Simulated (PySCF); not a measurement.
## Run report: GeH3F (charge +1), geometry relaxation (part 2 of 2)

The same run, continued: GeH3F, charge +1, multiplicity 2; HF/3-21G, UHF (PySCF 2.14.0). The atoms were displaced at random from an optimised geometry. The geometry is that of the parent species in another charge or spin state.

Geometry of the input (Å):
```
F  -1.0022  0.4890  1.1949
Ge 0.0660  0.0042  -0.0458
H  1.3230  -0.5047  0.6587
H  -0.6134  -1.1887  -0.8130
H  0.3201  1.1542  -0.9811
```

**Output, continued**
```
--------------- SecondOrderUHF_Scanner gradients ---------------
         x                y                z
0 F     0.0000895901     0.0001084144     0.0000495030
1 Ge    -0.0000880166     0.0000490043     0.0000916679
2 H    -0.0000282652    -0.0000469481    -0.0000154197
3 H     0.0000499857    -0.0001117102    -0.0001137336
4 H    -0.0000232940     0.0000012395    -0.0000120176
----------------------------------------------
cycle 11: E = -2165.61666524  dE = -6.83347e-06  norm(grad) = 0.000269489
Step   10 : Displace = 8.447e-03/1.152e-02 (rms/max) Trust = 3.000e-01 (=) Grad = 1.205e-04/1.671e-04 (rms/max) E (change) = -2165.6166652410 (-6.833e-06) Quality = 1.500
Hessian Eigenvalues: 7.01493e-03 2.42365e-02 5.00000e-02 ... 1.89539e-01 4.45390e-01 4.50757e-01

Geometry optimization cycle 12
Cartesian coordinates (Angstrom)
 Atom        New coordinates             dX        dY        dZ
   F  -0.992531   0.587609   1.253972   -0.003190 -0.011574 -0.008755
  Ge   0.282933   0.365238   0.220268    0.004462 -0.000396 -0.001812
   H   1.336442  -0.583127   0.710951    0.008115  0.006157  0.003054
   H  -0.774633  -1.617672  -1.147539   -0.014817  0.003577  0.007548
   H   0.241286   1.201890  -1.024085    0.005430  0.002236 -0.000035
converged SCF energy = -2165.61667184391  <S^2> = 0.75014362  2S+1 = 2.0001436
--------------- SecondOrderUHF_Scanner gradients ---------------
         x                y                z
0 F     0.0000683276     0.0000400180    -0.0000074499
1 Ge     0.0000587539     0.0000423684     0.0000177065
2 H    -0.0000479350    -0.0000123392     0.0000491304
3 H    -0.0000151023    -0.0000966080    -0.0000823887
4 H    -0.0000640443     0.0000265608     0.0000230017
----------------------------------------------
cycle 12: E = -2165.61667184  dE = -6.6029e-06  norm(grad) = 0.000196049
Step   11 : Displace = 1.154e-02/1.667e-02 (rms/max) Trust = 3.000e-01 (=) Grad = 8.768e-05/1.279e-04 (rms/max) E (change) = -2165.6166718439 (-6.603e-06) Quality = 1.336
Hessian Eigenvalues: 7.57625e-03 1.48654e-02 5.00000e-02 ... 1.89482e-01 4.45421e-01 4.48199e-01

Geometry optimization cycle 13
Cartesian coordinates (Angstrom)
 Atom        New coordinates             dX        dY        dZ
   F  -0.995186   0.580331   1.248537   -0.002656 -0.007277 -0.005435
  Ge   0.284265   0.363867   0.218418    0.001333 -0.001371 -0.001850
   H   1.339970  -0.581105   0.711023    0.003528  0.002023  0.000072
   H  -0.779737  -1.611606  -1.139687   -0.005104  0.006066  0.007852
   H   0.244184   1.202449  -1.024724    0.002899  0.000559 -0.000639
converged SCF energy = -2165.61667415438  <S^2> = 0.75014821  2S+1 = 2.0001482
--------------- SecondOrderUHF_Scanner gradients ---------------
         x                y                z
0 F     0.0000131298     0.0000031139    -0.0000070398
1 Ge     0.0000861669     0.0000109182    -0.0000252498
2 H    -0.0000309929    -0.0000026417     0.0000456660
3 H    -0.0000210487    -0.0000394511    -0.0000271852
4 H    -0.0000472550     0.0000280607     0.0000138088
----------------------------------------------
cycle 13: E = -2165.61667415  dE = -2.31048e-06  norm(grad) = 0.000131968
Step   12 : Displace = 6.979e-03/1.035e-02 (rms/max) Trust = 3.000e-01 (=) Grad = 5.902e-05/9.045e-05 (rms/max) E (change) = -2165.6166741544 (-2.310e-06) Quality = 1.237
Hessian Eigenvalues: 5.29897e-03 1.70875e-02 5.00000e-02 ... 1.89295e-01 4.45276e-01 4.46546e-01

Geometry optimization cycle 14
Cartesian coordinates (Angstrom)
 Atom        New coordinates             dX        dY        dZ
   F  -0.996039   0.579004   1.247607   -0.000853 -0.001327 -0.000929
  Ge   0.283769   0.363097   0.217791   -0.000496 -0.000770 -0.000627
   H   1.339944  -0.581536   0.710108   -0.000026 -0.000431 -0.000915
   H  -0.778723  -1.608701  -1.136834    0.001014  0.002905  0.002853
   H   0.244546   1.202072  -1.025104    0.000361 -0.000377 -0.000381
converged SCF energy = -2165.61667451615  <S^2> = 0.75015198  2S+1 = 2.000152
--------------- SecondOrderUHF_Scanner gradients ---------------
         x                y                z
0 F    -0.0000003548    -0.0000031175    -0.0000035260
1 Ge     0.0000312662     0.0000036761    -0.0000198011
2 H    -0.0000094448    -0.0000033039     0.0000162334
3 H    -0.0000058387    -0.0000067328    -0.0000009467
4 H    -0.0000156279     0.0000094781     0.0000080404
----------------------------------------------
cycle 14: E = -2165.61667452  dE = -3.61769e-07  norm(grad) = 4.74144e-05
Step   13 : Displace = 2.174e-03/4.187e-03 (rms/max) Trust = 3.000e-01 (=) Grad = 2.120e-05/3.719e-05 (rms/max) E (change) = -2165.6166745162 (-3.618e-07) Quality = 1.159
Hessian Eigenvalues: 4.75921e-03 1.74610e-02 5.00000e-02 ... 1.88876e-01 4.45459e-01 4.46569e-01

Geometry optimization cycle 15
Cartesian coordinates (Angstrom)
 Atom        New coordinates             dX        dY        dZ
   F  -0.996081   0.579303   1.247885   -0.000042  0.000298  0.000278
  Ge   0.283434   0.362964   0.217792   -0.000336 -0.000132  0.000002
   H   1.339590  -0.581868   0.709769   -0.000354 -0.000333 -0.000339
   H  -0.777840  -1.608302  -1.136694    0.000883  0.000399  0.000140
   H   0.244395   1.201839  -1.025185   -0.000150 -0.000233 -0.000081
converged SCF energy = -2165.61667453958  <S^2> = 0.7501528  2S+1 = 2.0001528
--------------- SecondOrderUHF_Scanner gradients ---------------
         x                y                z
0 F    -0.0000017408    -0.0000007538     0.0000003238
1 Ge     0.0000063346     0.0000006932    -0.0000063213
2 H    -0.0000023662    -0.0000023874     0.0000023315
3 H     0.0000000739    -0.0000014166     0.0000020649
4 H    -0.0000023015     0.0000038646     0.0000016011
----------------------------------------------
cycle 15: E = -2165.61667454  dE = -2.34286e-08  norm(grad) = 1.14051e-05
```

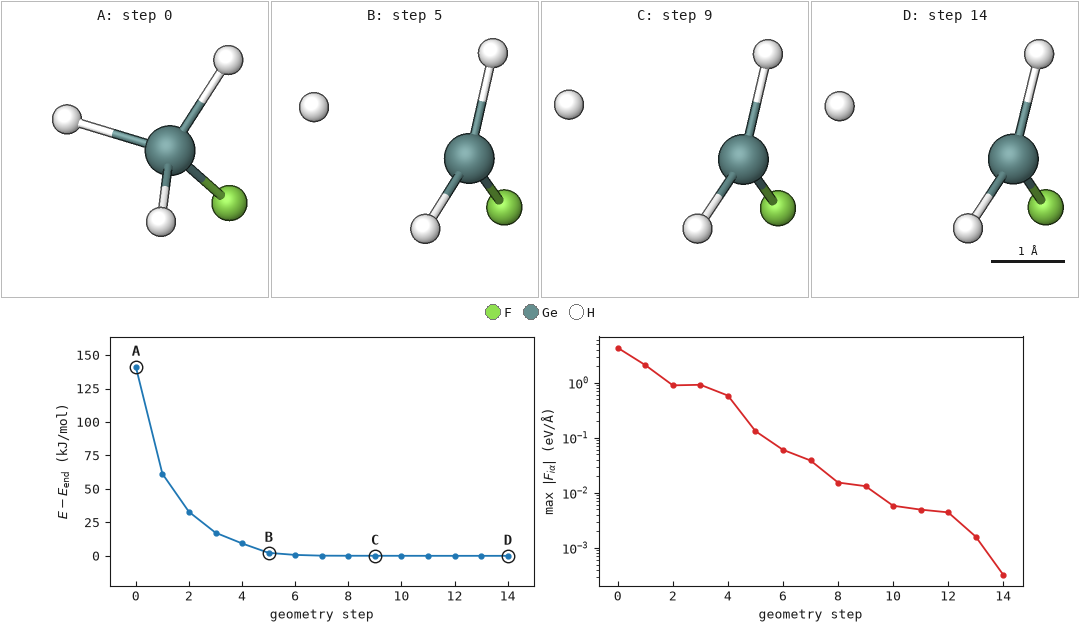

**Figure 1.** Frames of the relaxation (ball-and-stick view, seen at a tilt) above the curves, on which the letters mark them (steps are counted from 0).

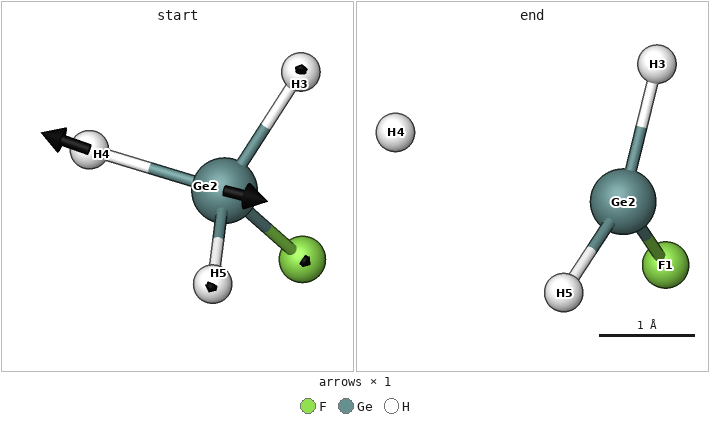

**Figure 2.** Before (left) and after (right) the relaxation, at one scale (ball-and-stick view, seen at a tilt). The black arrows give the displacements, at true length. H4 moves most after the best rigid fit: 0.55 Å. Largest moves by element: H 0.55 Å, Ge 0.50 Å, F 0.10 Å. Among the contacts that change: Ge2–H4 1.573 → 2.617 Å, F1–Ge2 1.707 → 1.657 Å, Ge2–H3 1.528 → 1.500 Å. Bonds break: Ge2–H4 (1.57 → 2.62 Å). Among the angles that change: H3–Ge2–H5 113.7° → 130.0°, F1–Ge2–H3 105.9° → 115.0°, F1–Ge2–H5 109.9° → 115.0°. Over 14 geometry steps the energy falls by 141.2 kJ/mol. The largest force component goes from 4.3 to 0.00033 eV/Å. (Atoms are counted from 1 in the order of the input.)

```
Step   14 : Displace = 5.757e-04/8.954e-04 (rms/max) Trust = 3.000e-01 (=) Grad = 5.101e-06/8.976e-06 (rms/max) E (change) = -2165.6166745396 (-2.343e-08) Quality = 1.104
Hessian Eigenvalues: 4.75921e-03 1.74610e-02 5.00000e-02 ... 1.88876e-01 4.45459e-01 4.46569e-01
Converged! =D

converged: True
F          -0.99608104        0.57930266        1.24788547
Ge          0.28343358        0.36296449        0.21779245
H           1.33958956       -0.58186849        0.70976850
H          -0.77784043       -1.60830182       -1.13669393
H           0.24439533        1.20183916       -1.02518549

WARN: HOMO -0.242012778629567 >= LUMO -0.242012778629567

converged SCF energy = -2165.61667453958  <S^2> = 0.75015281  2S+1 = 2.0001528
E(HF) = -2165.616674540
frequencies (1/cm) [ 161.   251.1  344.9  697.3  775.   927.5  983.8 2323.8 2367.2]
temperature 298.1500 [K]
pressure 101325.00 [Pa]
Rotational constants [GHz] 48.48794 10.66945 10.03942
Symmetry number 1
Zero-point energy (ZPE) 0.02012 [Eh]   52824.575 [J/mol]
                           tot       elec      trans        rot        vib
Entropy [J/mol/K]       287.851      5.763    165.495     90.596     25.997
Cv [J/mol/K]             56.864      0.000     12.472     12.472     31.921
Cp [J/mol/K]             65.178      0.000     20.786     12.472     31.921
Internal energy [J/mol]                      3718.434   3718.434  57456.270
Internal energy [Eh]   -2165.59196  -2165.61667
Enthalpy [J/mol]                             6197.391   3718.434  57456.270
Enthalpy [Eh]          -2165.59101
Gibbs free energy [J/mol]                  -43144.838 -23292.812  49705.140
Gibbs free energy [Eh] -2165.62370
```

**Trajectory as extended XYZ (Å, eV, eV/Å), 15 frames, from step=0 to step=14**
```
5
Properties=species:S:1:pos:R:3:forces:R:3 step=0 energy=-58927.96787
F    -1.0022    0.4890    1.1949    0.6271  -0.8123  -1.4449
Ge    0.0660    0.0042   -0.0458    0.8813   4.3176   3.5887
H     1.3230   -0.5047    0.6587   -0.0358  -1.1927  -0.1601
H    -0.6134   -1.1887   -0.8130   -0.9309  -2.1731  -1.2164
H     0.3201    1.1542   -0.9811   -0.5418  -0.1395  -0.7673
5
Properties=species:S:1:pos:R:3:forces:R:3 step=1 energy=-58928.79611
F    -1.0385    0.4764    1.1699   -0.2009  -0.1744  -0.1666
Ge    0.1247    0.1257    0.0343    1.7098   2.0966   1.5391
H     1.3276   -0.6198    0.6510   -0.5724  -0.2425  -0.3891
H    -0.5882   -1.2099   -0.7946   -0.5973  -1.3145  -0.8127
H     0.2679    1.1815   -1.0470   -0.3392  -0.3651  -0.1708
5
Properties=species:S:1:pos:R:3:forces:R:3 step=2 energy=-58929.09116
F    -1.0852    0.4422    1.1389    0.0580   0.2730   0.2908
Ge    0.2446    0.2963    0.1598   -0.0238   0.1431  -0.1541
H     1.2572   -0.7249    0.5787    0.2649   0.1968   0.3001
H    -0.5248   -1.1721   -0.7616   -0.4473  -0.8990  -0.6292
H     0.2016    1.1125   -1.1021    0.1481   0.2861   0.1925
5
Properties=species:S:1:pos:R:3:forces:R:3 step=3 energy=-58929.25266
F    -1.0348    0.5154    1.1868   -0.0634  -0.0782  -0.0243
Ge    0.1995    0.2301    0.1139    0.3182   0.9205   0.5018
H     1.2849   -0.6550    0.6309    0.0897  -0.2421   0.0212
H    -0.5890   -1.3145   -0.8700   -0.2672  -0.5212  -0.3586
H     0.2330    1.1779   -1.0481   -0.0772  -0.0789  -0.1400
5
Properties=species:S:1:pos:R:3:forces:R:3 step=4 energy=-58929.33573
F    -1.0242    0.5408    1.2048    0.0360  -0.0861  -0.0826
Ge    0.2182    0.2623    0.1367    0.1234   0.5861   0.4513
H     1.2860   -0.6550    0.6452    0.0397  -0.1230  -0.0167
H    -0.6096   -1.3782   -0.9283   -0.1757  -0.3201  -0.2286
H     0.2230    1.1840   -1.0448   -0.0234  -0.0569  -0.1234
5
Properties=species:S:1:pos:R:3:forces:R:3 step=5 energy=-58929.40875
F    -1.0059    0.5707    1.2332   -0.0550   0.0217   0.0638
Ge    0.2525    0.3239    0.1845   -0.0095   0.1099   0.0214
H     1.2841   -0.6473    0.6663    0.0955  -0.0015   0.0149
H    -0.6490   -1.4760   -1.0255   -0.0840  -0.1325  -0.0993
H     0.2117    1.1827   -1.0449    0.0531   0.0024  -0.0008
5
Properties=species:S:1:pos:R:3:forces:R:3 step=6 energy=-58929.42467
F    -0.9989    0.5905    1.2525    0.0326   0.0067  -0.0123
Ge    0.2620    0.3462    0.2036   -0.0424  -0.0200   0.0472
H     1.2970   -0.6305    0.6806    0.0207   0.0536   0.0023
H    -0.6833   -1.5384   -1.0851   -0.0458  -0.0606  -0.0447
H     0.2166    1.1862   -1.0381    0.0349   0.0203   0.0076
5
Properties=species:S:1:pos:R:3:forces:R:3 step=7 energy=-58929.43050
F    -0.9897    0.6051    1.2660   -0.0388   0.0013   0.0244
Ge    0.2673    0.3575    0.2166    0.0331   0.0100  -0.0337
H     1.3095   -0.6080    0.6944    0.0218  -0.0019   0.0136
H    -0.7195   -1.5938   -1.1350   -0.0196  -0.0144  -0.0087
H     0.2259    1.1931   -1.0286    0.0034   0.0050   0.0045
5
Properties=species:S:1:pos:R:3:forces:R:3 step=8 energy=-58929.43117
F    -0.9886    0.6077    1.2690    0.0066  -0.0110  -0.0154
Ge    0.2713    0.3625    0.2208    0.0120  -0.0007   0.0066
H     1.3176   -0.5998    0.7008   -0.0052   0.0100   0.0046
H    -0.7364   -1.6125   -1.1512   -0.0107  -0.0011   0.0015
H     0.2297    1.1959   -1.0258   -0.0028   0.0028   0.0028
5
Properties=species:S:1:pos:R:3:forces:R:3 step=9 energy=-58929.43135
F    -0.9881    0.6056    1.2675   -0.0064  -0.0074  -0.0034
Ge    0.2744    0.3646    0.2222    0.0132  -0.0019  -0.0067
H     1.3219   -0.5949    0.7042    0.0010   0.0035   0.0046
H    -0.7468   -1.6189   -1.1557   -0.0066   0.0034   0.0046
H     0.2320    1.1975   -1.0246   -0.0013   0.0024   0.0009
5
Properties=species:S:1:pos:R:3:forces:R:3 step=10 energy=-58929.43154
F    -0.9893    0.5992    1.2627   -0.0046  -0.0056  -0.0025
Ge    0.2785    0.3656    0.2221    0.0045  -0.0025  -0.0047
H     1.3283   -0.5893    0.7079    0.0015   0.0024   0.0008
H    -0.7598   -1.6213   -1.1551   -0.0026   0.0057   0.0058
H     0.2359    1.1997   -1.0240    0.0012  -0.0001   0.0006
5
Properties=species:S:1:pos:R:3:forces:R:3 step=11 energy=-58929.43172
F    -0.9925    0.5876    1.2540   -0.0035  -0.0021   0.0004
Ge    0.2829    0.3652    0.2203   -0.0030  -0.0022  -0.0009
H     1.3364   -0.5831    0.7110    0.0025   0.0006  -0.0025
H    -0.7746   -1.6177   -1.1475    0.0008   0.0050   0.0042
H     0.2413    1.2019   -1.0241    0.0033  -0.0014  -0.0012
5
Properties=species:S:1:pos:R:3:forces:R:3 step=12 energy=-58929.43178
F    -0.9952    0.5803    1.2485   -0.0007  -0.0002   0.0004
Ge    0.2843    0.3639    0.2184   -0.0044  -0.0006   0.0013
H     1.3400   -0.5811    0.7110    0.0016   0.0001  -0.0023
H    -0.7797   -1.6116   -1.1397    0.0011   0.0020   0.0014
H     0.2442    1.2024   -1.0247    0.0024  -0.0014  -0.0007
5
Properties=species:S:1:pos:R:3:forces:R:3 step=13 energy=-58929.43179
F    -0.9960    0.5790    1.2476    0.0000   0.0002   0.0002
Ge    0.2838    0.3631    0.2178   -0.0016  -0.0002   0.0010
H     1.3399   -0.5815    0.7101    0.0005   0.0002  -0.0008
H    -0.7787   -1.6087   -1.1368    0.0003   0.0003   0.0000
H     0.2445    1.2021   -1.0251    0.0008  -0.0005  -0.0004
5
Properties=species:S:1:pos:R:3:forces:R:3 step=14 energy=-58929.43179
F    -0.9961    0.5793    1.2479    0.0001   0.0000   0.0000
Ge    0.2834    0.3630    0.2178   -0.0003   0.0000   0.0003
H     1.3396   -0.5819    0.7098    0.0001   0.0001  -0.0001
H    -0.7778   -1.6083   -1.1367    0.0000   0.0001  -0.0001
H     0.2444    1.2018   -1.0252    0.0001  -0.0002  -0.0001
```

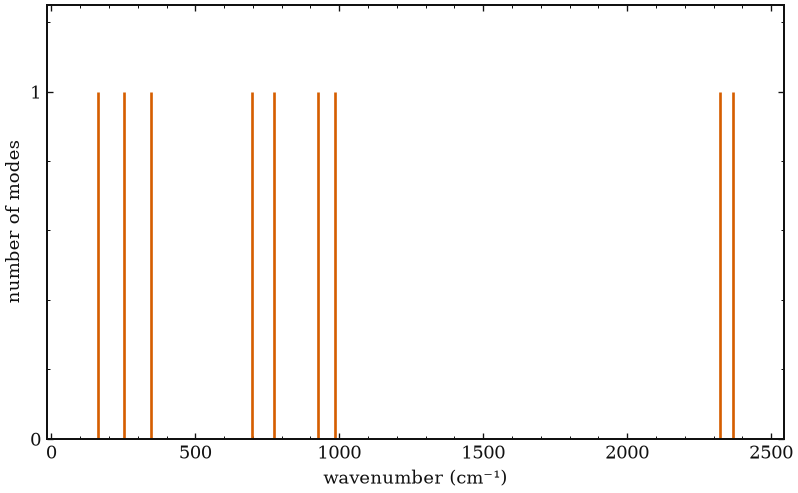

**Figure 3.** Harmonic vibrational wavenumbers from the force constants; neighbouring modes closer than 10 cm⁻¹ are counted in one stick. 9 modes from 161 to 2367 cm⁻¹, none imaginary.

**Summary**

- outcome: converged
- total energy: −2165.616675 hartree
- basis functions: 37
- ⟨S²⟩: 0.750
- zero-point energy: 0.020120 hartree
- wavenumbers, lowest and highest: 161 and 2367 cm⁻¹
- wall time: 11 s
- peak memory: 0.14 GiB

**Notes**

Also noted for this run: dipole of an ion depends on the origin.

Hardware used: one thread of Intel Xeon Platinum 8488C (Sapphire Rapids). The host was shared with other jobs.
